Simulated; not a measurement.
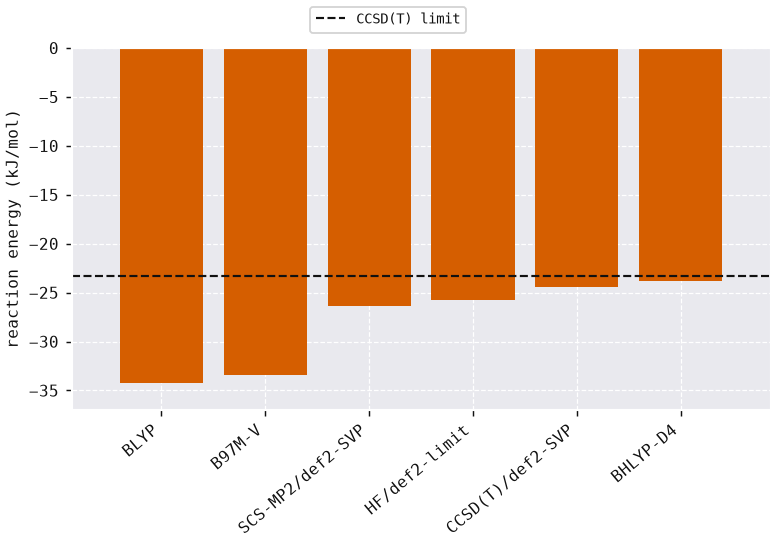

Electronic reaction energy of SbNH₄O ([NH2][SbH][OH]) + H₂O (O) → SbH₃O₂ ([OH][SbH][OH]) + NH₃ (N) (SMILES in brackets) at several levels (functionals in def2-TZVPP unless a basis is named), isolated molecules at PBE0-D4 triple-zeta geometries, minima by their frequencies, no zero-point or thermal terms. The line is frozen-core CCSD(T) at the basis limit (MP2 extrapolated from triple and quadruple zeta, plus CCSD(T) less MP2 in a smaller set). No dispersion term is added to BLYP. The distance of SCS-MP2/def2-SVP and CCSD(T)/def2-SVP to the limit includes basis error. Core potentials past Kr.

What range do the values span, the line included?

From −34.2 kJ/mol (BLYP) to −23.3 kJ/mol (CCSD(T) limit).

Give the values.

| level | kJ/mol | less CCSD(T) limit |
| --- | --- | --- |
| BLYP | −34.2 | −10.9 |
| B97M-V | −33.4 | −10.1 |
| SCS-MP2/def2-SVP | −26.4 | −3.0 |
| HF/def2-limit | −25.8 | −2.5 |
| CCSD(T)/def2-SVP | −24.4 | −1.1 |
| BHLYP-D4 | −23.8 | −0.5 |
| CCSD(T) limit | −23.3 | 0.0 |

Note: outer-core shells are correlated without core-valence functions, which makes the correlated values less sure; spin-orbit coupling is left out, and with Sb it can shift these values.
